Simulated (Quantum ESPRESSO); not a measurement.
# ZrN(001), stepped through the number of layers, part 7 of 8

What law, if any, do the results for ZrN(001) follow against the number of layers?

Quantum ESPRESSO 7.5; plane-wave DFT, PBE, GBRV ultrasoft pseudopotentials.

So far. Step 7 (Self-consistent run, 4 layers): Inside the slab this potential holds the local part of the pseudopotentials, which can be repulsive at the nuclei; only its value in the vacuum has a meaning of its own. Step 8 (Relaxing the ions, 8 layers): The relaxation lowers the energy by 20 meV an atom. On the free atoms the largest force ends at 0.024 eV/Å.

## 9. Ground state, 8 layers

m5.esm.in reads:

```
&control
  prefix = 'm5.esm'
  outdir = './out'
  pseudo_dir = './pseudo'
  calculation = 'scf'
  tprnfor = .true.
/
&system
  ibrav = 0
  nat = 16
  ntyp = 2
  ecutwfc = 40
  ecutrho = 200
  occupations = 'smearing'
  smearing = 'mv'
  degauss = 0.02
  assume_isolated = 'esm'
  esm_bc = 'bc1'
/
&electrons
  conv_thr = 1e-08
  mixing_beta = 0.25
  electron_maxstep = 160
  mixing_mode = 'local-TF'
  mixing_ndim = 12
/
ATOMIC_SPECIES
  Zr  91.2240  zr_pbe_v1.uspp.F.UPF
  N   14.0070  n_pbe_v1.2.uspp.F.UPF
CELL_PARAMETERS angstrom
  3.24679506600000 0.00000000000000 0.00000000000000
  0.00000000000000 3.24679506600000 0.00000000000000
  0.00000000000000 0.00000000000000 32.08230128817391
ATOMIC_POSITIONS crystal
  Zr  0.000000000000 0.000000000000 -0.247125778000
  N   0.500000000000 0.500000000000 -0.252708923800
  Zr  0.500000000000 0.500000000000 -0.178828976800
  N   0.000000000000 0.000000000000 -0.179447768400
  Zr  0.000000000000 0.000000000000 -0.107476635500
  N   0.500000000000 0.500000000000 -0.107476635500
  Zr  0.500000000000 0.500000000000 -0.035825545200
  N   0.000000000000 0.000000000000 -0.035825545200
  Zr  0.000000000000 0.000000000000 0.035825545200
  N   0.500000000000 0.500000000000 0.035825545200
  Zr  0.500000000000 0.500000000000 0.107476635500
  N   0.000000000000 0.000000000000 0.107476635500
  Zr  0.000000000000 0.000000000000 0.178828976800
  N   0.500000000000 0.500000000000 0.179447768400
  Zr  0.500000000000 0.500000000000 0.247125778000
  N   0.000000000000 0.000000000000 0.252708923800
K_POINTS automatic
  10 10 1 0 0 0
```

Run with:

```bash
$ OMP_NUM_THREADS=1 mpirun -n 4 pw.x -nk 4 -in m5.esm.in > m5.esm.out
```

The log of the run:

```text
[banner, memory and clock lines left out]
Program PWSCF v.7.5 starts
[...]
Message from routine setup:
[...]
number of electrons       =       136.00
     number of Kohn-Sham states=           82
     kinetic-energy cutoff     =      40.0000  Ry
     charge density cutoff     =     200.0000  Ry
[...]
number of k points=    21  Marzari-Vanderbilt smearing, width (Ry)=  0.0200
[...]
Dense  grid:   109001 G-vectors     FFT dimensions: (  30,  30, 288)
[...]
negative rho (up, down):  4.865E-01 0.000E+00
     Starting wfcs are  136 randomized atomic wfcs
[...]
negative rho (up, down):  4.840E-01 0.000E+00
[...]
estimated scf accuracy    <       5.65183105 Ry
[...]
negative rho (up, down):  4.802E-01 0.000E+00
[...]
estimated scf accuracy    <       3.75206502 Ry
[...]
negative rho (up, down):  4.770E-01 0.000E+00
[...]
estimated scf accuracy    <       2.56912734 Ry
[...]
negative rho (up, down):  4.824E-01 0.000E+00
[...]
estimated scf accuracy    <       7.19711541 Ry
[...]
negative rho (up, down):  4.974E-01 0.000E+00
[...]
estimated scf accuracy    <       3.61926380 Ry
[...]
negative rho (up, down):  5.180E-01 0.000E+00
[...]
estimated scf accuracy    <       0.39638501 Ry
[...]
negative rho (up, down):  5.183E-01 0.000E+00
[...]
estimated scf accuracy    <       4.26149926 Ry
[...]
negative rho (up, down):  5.060E-01 0.000E+00
[...]
estimated scf accuracy    <       2.29172039 Ry
[...]
negative rho (up, down):  4.980E-01 0.000E+00
[...]
estimated scf accuracy    <       0.46653979 Ry
[...]
negative rho (up, down):  4.951E-01 0.000E+00
[...]
estimated scf accuracy    <       1.50128246 Ry
[...]
negative rho (up, down):  4.931E-01 0.000E+00
[...]
estimated scf accuracy    <       7.80218563 Ry
[...]
negative rho (up, down):  4.962E-01 0.000E+00
[...]
estimated scf accuracy    <       2.06110751 Ry
[...]
negative rho (up, down):  5.043E-01 0.000E+00
[...]
estimated scf accuracy    <       0.00000019 Ry
[...]
negative rho (up, down):  5.043E-01 0.000E+00
[...]
estimated scf accuracy    <       0.00000041 Ry
[...]
negative rho (up, down):  5.043E-01 0.000E+00
[...]
estimated scf accuracy    <       0.00000009 Ry
[...]
negative rho (up, down):  5.043E-01 0.000E+00
[...]
estimated scf accuracy    <       0.00000001 Ry
[...]
negative rho (up, down):  5.043E-01 0.000E+00
[...]
estimated scf accuracy    <       0.00000003 Ry
[...]
negative rho (up, down):  5.043E-01 0.000E+00
[...]
estimated scf accuracy    <       0.00000003 Ry
[...]
negative rho (up, down):  5.043E-01 0.000E+00
[...]
estimated scf accuracy    <       0.00000003 Ry
[...]
negative rho (up, down):  5.043E-01 0.000E+00
[...]
estimated scf accuracy    <       0.00000003 Ry
[...]
negative rho (up, down):  5.043E-01 0.000E+00
[...]
estimated scf accuracy    <       0.00000002 Ry
[...]
negative rho (up, down):  5.043E-01 0.000E+00
[...]
the Fermi energy is    -2.2996 ev
!    total energy              =    -956.27940147 Ry
     estimated scf accuracy    <          9.9E-09 Ry
     smearing contrib. (-TS)   =      -0.00111896 Ry
     internal energy E=F+TS    =    -956.27828251 Ry
[...]
one-electron contribution =   70781.03703395 Ry
     hartree contribution      =  -35405.31668422 Ry
     xc contribution           =    -186.27843832 Ry
     ewald contribution        =  -36145.72019393 Ry
     convergence has been achieved in  60 iterations
     negative rho (up, down):  5.043E-01 0.000E+00
[...]
Total force =     0.024498     Total SCF correction =     0.000219
[...]
```

Elapsed: 16 min, on 4 MPI ranks of Arm Neoverse V1, shared host; peak memory 1.2 GiB.

This step gave:

- free energy: -13010.8441 eV
- Fermi energy: -2.300 eV
- vacuum line at the lower end of the cell, over the Fermi level: 2.300 eV
- vacuum line at the upper end of the cell, over the Fermi level: 2.300 eV

Inside the slab this potential holds the local part of the pseudopotentials, which can be repulsive at the nuclei; only its value in the vacuum has a meaning of its own.

## 10. Relaxation with pw.x, 9 layers

System of this step: ZrN(001), 9 layers. The cell holds 18 atoms: 9 Zr and 9 N. Its edges and angles: a = 3.247 Å, b = 3.247 Å, c = 34.381 Å, α = 90.0°, β = 90.0°, γ = 90.0°. It derives from ZrN. Vacuum lies along c.

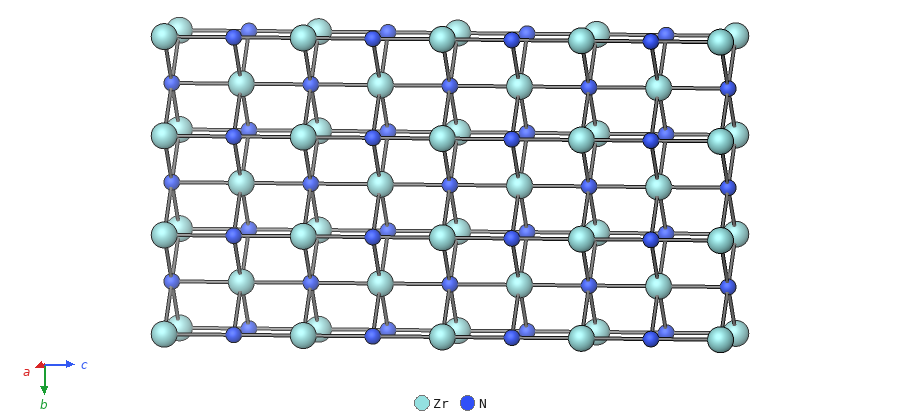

The cell of this step (zirconium light teal, nitrogen blue). 1×3×1 cells are drawn. Some periodic images of atoms are drawn too.

m6.relax.in reads:

```
&control
  prefix = 'm6.relax'
  outdir = './out'
  pseudo_dir = './pseudo'
  nstep = 40
  forc_conv_thr = 0.001
  calculation = 'relax'
/
&system
  ibrav = 0
  nat = 18
  ntyp = 2
  ecutwfc = 40
  ecutrho = 200
  occupations = 'smearing'
  smearing = 'mv'
  degauss = 0.02
/
&electrons
  conv_thr = 1e-08
  mixing_beta = 0.4
  electron_maxstep = 120
  mixing_mode = 'local-TF'
/
&ions
/
ATOMIC_SPECIES
  Zr  91.2240  zr_pbe_v1.uspp.F.UPF
  N   14.0070  n_pbe_v1.2.uspp.F.UPF
CELL_PARAMETERS angstrom
  3.24679506600000 0.00000000000000 0.00000000000000
  0.00000000000000 3.24679506600000 0.00000000000000
  0.00000000000000 0.00000000000000 34.38103315617391
ATOMIC_POSITIONS crystal
  Zr  0.000000000000 0.000000000000 0.232558139535
  N   0.500000000000 0.500000000000 0.232558139535
  Zr  0.500000000000 0.500000000000 0.299418604651
  N   0.000000000000 0.000000000000 0.299418604651
  Zr  0.000000000000 0.000000000000 0.366279069767 0 0 0
  N   0.500000000000 0.500000000000 0.366279069767 0 0 0
  Zr  0.500000000000 0.500000000000 0.433139534884 0 0 0
  N   0.000000000000 0.000000000000 0.433139534884 0 0 0
  Zr  0.000000000000 0.000000000000 0.500000000000 0 0 0
  N   0.500000000000 0.500000000000 0.500000000000 0 0 0
  Zr  0.500000000000 0.500000000000 0.566860465116 0 0 0
  N   0.000000000000 0.000000000000 0.566860465116 0 0 0
  Zr  0.000000000000 0.000000000000 0.633720930233 0 0 0
  N   0.500000000000 0.500000000000 0.633720930233 0 0 0
  Zr  0.500000000000 0.500000000000 0.700581395349
  N   0.000000000000 0.000000000000 0.700581395349
  Zr  0.000000000000 0.000000000000 0.767441860465
  N   0.500000000000 0.500000000000 0.767441860465
K_POINTS automatic
  10 10 1 0 0 0
```

Run with:

```bash
$ OMP_NUM_THREADS=1 mpirun -n 4 pw.x -nk 4 -in m6.relax.in > m6.relax.out
```

The log of the run:

```text
[banner, memory and clock lines left out]
Program PWSCF v.7.5 starts
[...]
Message from routine setup:
[...]
number of electrons       =       153.00
     number of Kohn-Sham states=           92
     kinetic-energy cutoff     =      40.0000  Ry
     charge density cutoff     =     200.0000  Ry
[...]
number of k points=    21  Marzari-Vanderbilt smearing, width (Ry)=  0.0200
[...]
Dense  grid:   116781 G-vectors     FFT dimensions: (  27,  27, 300)
[...]
negative rho (up, down):  5.482E-01 0.000E+00
     Starting wfcs are  153 randomized atomic wfcs
[...]
negative rho (up, down):  5.441E-01 0.000E+00
[...]
estimated scf accuracy    <       7.82918329 Ry
[...]
negative rho (up, down):  5.489E-01 0.000E+00
[...]
estimated scf accuracy    <       2.99220657 Ry
[...]
negative rho (up, down):  5.695E-01 0.000E+00
[...]
estimated scf accuracy    <       0.85598575 Ry
[...]
negative rho (up, down):  5.924E-01 0.000E+00
[...]
estimated scf accuracy    <       0.43047682 Ry
[...]
negative rho (up, down):  5.709E-01 0.000E+00
[...]
estimated scf accuracy    <       0.15841459 Ry
[...]
negative rho (up, down):  5.741E-01 0.000E+00
[...]
estimated scf accuracy    <       0.17850601 Ry
[...]
negative rho (up, down):  5.694E-01 0.000E+00
[...]
estimated scf accuracy    <       0.09974649 Ry
[...]
negative rho (up, down):  5.786E-01 0.000E+00
[...]
estimated scf accuracy    <       0.10006577 Ry
[...]
negative rho (up, down):  5.717E-01 0.000E+00
[...]
estimated scf accuracy    <       0.01435649 Ry
[...]
negative rho (up, down):  5.935E-01 0.000E+00
[...]
estimated scf accuracy    <       0.02370248 Ry
[...]
negative rho (up, down):  5.754E-01 0.000E+00
[...]
estimated scf accuracy    <       0.00926675 Ry
[...]
negative rho (up, down):  5.828E-01 0.000E+00
[...]
estimated scf accuracy    <       0.07752004 Ry
[...]
negative rho (up, down):  5.814E-01 0.000E+00
[...]
estimated scf accuracy    <       0.00266679 Ry
[...]
negative rho (up, down):  5.710E-01 0.000E+00
[...]
estimated scf accuracy    <       0.01077983 Ry
[...]
negative rho (up, down):  5.706E-01 0.000E+00
[...]
estimated scf accuracy    <       0.01041145 Ry
[...]
negative rho (up, down):  5.706E-01 0.000E+00
[...]
estimated scf accuracy    <       0.00007877 Ry
[...]
negative rho (up, down):  5.706E-01 0.000E+00
[...]
estimated scf accuracy    <       0.00004195 Ry
[...]
negative rho (up, down):  5.705E-01 0.000E+00
[...]
estimated scf accuracy    <       0.00001444 Ry
[...]
negative rho (up, down):  5.705E-01 0.000E+00
[...]
estimated scf accuracy    <       0.00000364 Ry
[...]
negative rho (up, down):  5.705E-01 0.000E+00
[...]
estimated scf accuracy    <       0.00000013 Ry
[...]
negative rho (up, down):  5.705E-01 0.000E+00
[...]
the Fermi energy is     9.7959 ev
!    total energy              =   -1075.80748369 Ry
     estimated scf accuracy    <          6.1E-09 Ry
     smearing contrib. (-TS)   =      -0.00313881 Ry
     internal energy E=F+TS    =   -1075.80434488 Ry
[...]
one-electron contribution =  -13628.51457505 Ry
     hartree contribution      =    6865.37429577 Ry
     xc contribution           =    -209.48433777 Ry
     ewald contribution        =    5896.82027218 Ry
     convergence has been achieved in  21 iterations
     negative rho (up, down):  5.705E-01 0.000E+00
[...]
Total force =     0.116186     Total SCF correction =     0.000215
[...]
negative rho (up, down):  5.712E-01 0.000E+00
[...]
negative rho (up, down):  5.712E-01 0.000E+00
[...]
estimated scf accuracy    <       0.00243823 Ry
[...]
negative rho (up, down):  5.712E-01 0.000E+00
[...]
estimated scf accuracy    <       0.00115381 Ry
[...]
negative rho (up, down):  5.711E-01 0.000E+00
[...]
estimated scf accuracy    <       0.00024064 Ry
[...]
negative rho (up, down):  5.711E-01 0.000E+00
[...]
estimated scf accuracy    <       0.00005704 Ry
[...]
negative rho (up, down):  5.711E-01 0.000E+00
[...]
estimated scf accuracy    <       0.00003006 Ry
[...]
negative rho (up, down):  5.711E-01 0.000E+00
[...]
estimated scf accuracy    <       0.00000940 Ry
[...]
negative rho (up, down):  5.712E-01 0.000E+00
[...]
estimated scf accuracy    <       0.00000512 Ry
[...]
negative rho (up, down):  5.712E-01 0.000E+00
[...]
estimated scf accuracy    <       0.00000153 Ry
[...]
negative rho (up, down):  5.712E-01 0.000E+00
[...]
estimated scf accuracy    <       0.00000057 Ry
[...]
negative rho (up, down):  5.712E-01 0.000E+00
[...]
estimated scf accuracy    <       0.00000003 Ry
[...]
negative rho (up, down):  5.713E-01 0.000E+00
[...]
the Fermi energy is     9.8520 ev
!    total energy              =   -1075.81921919 Ry
     estimated scf accuracy    <          6.3E-09 Ry
     smearing contrib. (-TS)   =      -0.00286509 Ry
     internal energy E=F+TS    =   -1075.81635409 Ry
[...]
one-electron contribution =  -13663.14802617 Ry
     hartree contribution      =    6883.04630257 Ry
     xc contribution           =    -209.52246941 Ry
     ewald contribution        =    5913.80783891 Ry
     convergence has been achieved in  11 iterations
     negative rho (up, down):  5.713E-01 0.000E+00
[...]
Total force =     0.084255     Total SCF correction =     0.000125
[...]
negative rho (up, down):  5.686E-01 0.000E+00
[...]
negative rho (up, down):  5.687E-01 0.000E+00
[...]
estimated scf accuracy    <       0.00633219 Ry
[...]
negative rho (up, down):  5.687E-01 0.000E+00
[...]
estimated scf accuracy    <       0.00254083 Ry
[...]
negative rho (up, down):  5.686E-01 0.000E+00
[...]
estimated scf accuracy    <       0.00003004 Ry
[...]
negative rho (up, down):  5.686E-01 0.000E+00
[...]
estimated scf accuracy    <       0.00000489 Ry
[...]
negative rho (up, down):  5.687E-01 0.000E+00
[...]
estimated scf accuracy    <       0.00000251 Ry
[...]
negative rho (up, down):  5.687E-01 0.000E+00
[...]
estimated scf accuracy    <       0.00000069 Ry
[...]
negative rho (up, down):  5.687E-01 0.000E+00
[...]
estimated scf accuracy    <       0.00000066 Ry
[...]
negative rho (up, down):  5.688E-01 0.000E+00
[...]
estimated scf accuracy    <       0.00000041 Ry
[...]
negative rho (up, down):  5.688E-01 0.000E+00
[...]
estimated scf accuracy    <       0.00000014 Ry
[...]
negative rho (up, down):  5.688E-01 0.000E+00
[...]
estimated scf accuracy    <       0.00000005 Ry
[...]
negative rho (up, down):  5.688E-01 0.000E+00
[...]
estimated scf accuracy    <          7.9E-09 Ry
[...]
negative rho (up, down):  5.688E-01 0.000E+00
[...]
the Fermi energy is     9.8483 ev
!    total energy              =   -1075.82701525 Ry
     estimated scf accuracy    <          5.8E-10 Ry
     smearing contrib. (-TS)   =      -0.00290397 Ry
     internal energy E=F+TS    =   -1075.82411128 Ry
[...]
one-electron contribution =  -13702.49279895 Ry
     hartree contribution      =    6902.75722140 Ry
     xc contribution           =    -209.56219358 Ry
     ewald contribution        =    5933.47365986 Ry
     convergence has been achieved in  12 iterations
     negative rho (up, down):  5.688E-01 0.000E+00
[...]
Total force =     0.038060     Total SCF correction =     0.000041
[...]
negative rho (up, down):  5.700E-01 0.000E+00
[...]
negative rho (up, down):  5.702E-01 0.000E+00
[...]
estimated scf accuracy    <       0.00750615 Ry
[...]
negative rho (up, down):  5.706E-01 0.000E+00
[...]
estimated scf accuracy    <       0.00335792 Ry
[...]
negative rho (up, down):  5.707E-01 0.000E+00
[...]
estimated scf accuracy    <       0.00007915 Ry
[...]
negative rho (up, down):  5.708E-01 0.000E+00
[...]
estimated scf accuracy    <       0.00002907 Ry
[...]
negative rho (up, down):  5.708E-01 0.000E+00
[...]
estimated scf accuracy    <       0.00001246 Ry
[...]
negative rho (up, down):  5.705E-01 0.000E+00
[...]
estimated scf accuracy    <       0.00000370 Ry
[...]
negative rho (up, down):  5.705E-01 0.000E+00
[...]
estimated scf accuracy    <       0.00000541 Ry
[...]
negative rho (up, down):  5.704E-01 0.000E+00
[...]
estimated scf accuracy    <       0.00000059 Ry
[...]
negative rho (up, down):  5.702E-01 0.000E+00
[...]
estimated scf accuracy    <       0.00000037 Ry
[...]
negative rho (up, down):  5.702E-01 0.000E+00
[...]
estimated scf accuracy    <       0.00000005 Ry
[...]
negative rho (up, down):  5.702E-01 0.000E+00
[...]
estimated scf accuracy    <       0.00000001 Ry
[...]
negative rho (up, down):  5.702E-01 0.000E+00
[...]
the Fermi energy is     9.7826 ev
!    total energy              =   -1075.82904383 Ry
     estimated scf accuracy    <          2.8E-11 Ry
     smearing contrib. (-TS)   =      -0.00325089 Ry
     internal energy E=F+TS    =   -1075.82579294 Ry
[...]
one-electron contribution =  -13753.42516788 Ry
     hartree contribution      =    6927.93488447 Ry
     xc contribution           =    -209.58225017 Ry
     ewald contribution        =    5959.24674064 Ry
     convergence has been achieved in  12 iterations
     negative rho (up, down):  5.687E-01 0.000E+00
[...]
Total force =     0.002535     Total SCF correction =     0.000011
[...]
negative rho (up, down):  5.689E-01 0.000E+00
[...]
negative rho (up, down):  5.689E-01 0.000E+00
[...]
estimated scf accuracy    <       0.00001783 Ry
[...]
negative rho (up, down):  5.689E-01 0.000E+00
[...]
estimated scf accuracy    <       0.00000793 Ry
[...]
negative rho (up, down):  5.689E-01 0.000E+00
[...]
estimated scf accuracy    <       0.00000013 Ry
[...]
negative rho (up, down):  5.689E-01 0.000E+00
[...]
estimated scf accuracy    <       0.00000009 Ry
[...]
negative rho (up, down):  5.689E-01 0.000E+00
[...]
estimated scf accuracy    <       0.00000004 Ry
[...]
negative rho (up, down):  5.689E-01 0.000E+00
[...]
estimated scf accuracy    <       0.00000002 Ry
[...]
negative rho (up, down):  5.689E-01 0.000E+00
[...]
estimated scf accuracy    <          6.5E-09 Ry
[...]
negative rho (up, down):  5.689E-01 0.000E+00
[...]
estimated scf accuracy    <          3.5E-09 Ry
[...]
negative rho (up, d
```

Wall time 34 min (4 MPI ranks); peak memory 1.3 GiB; 2.3 h of CPU time.

Relaxation path:

```csv
step,energy less that of the first step (eV),largest force (eV/Å)
1,0.0000,1.7056
2,-0.1597,1.2565
3,-0.2657,0.5683
4,-0.2878,0.2308
5,-0.2903,0.1400
6,-0.2920,0.0696
7,-0.2931,0.0599
8,-0.2933,0.0330
9,-0.2935,0.0353
10,-0.2936,0.0326
11,-0.2937,0.0239
```

The atoms that moved most (Å):

```csv
atom,dx,dy,dz,length
Zr1,0.000,0.000,0.111,0.111
Zr17,0.000,0.000,-0.111,0.111
N18,0.000,0.000,0.064,0.064
N2,0.000,0.000,-0.064,0.064
N4,0.000,0.000,-0.015,0.015
N16,0.000,0.000,0.015,0.015
Zr15,0.000,0.000,-0.008,0.008
Zr3,0.000,0.000,0.008,0.008
```

The relaxation lowers the energy by 16 meV an atom. On the free atoms the largest force ends at 0.024 eV/Å.

Read from the output:

| Property | Result |
| --- | --- |
| free energy | -14637.4002 eV |
| Fermi energy | 9.780 eV |

(Continued in part 8 of 8.)

[Logs are printed without paths, hosts, clocks, repeated set-up lines and the standing remarks that a program may print on its own settings, such as how far it seeks lower states.]

[Hosts, paths, dates, database ids (printed as entryN), source tags and the programs' standing remarks are cut or masked in the printed files.]

[Maps of the electrostatic potential energy from the unnamed code leave out the sawtooth potential of an applied field or a dipole correction, so their vacuum need not be flat; planar profiles and work functions include it.]
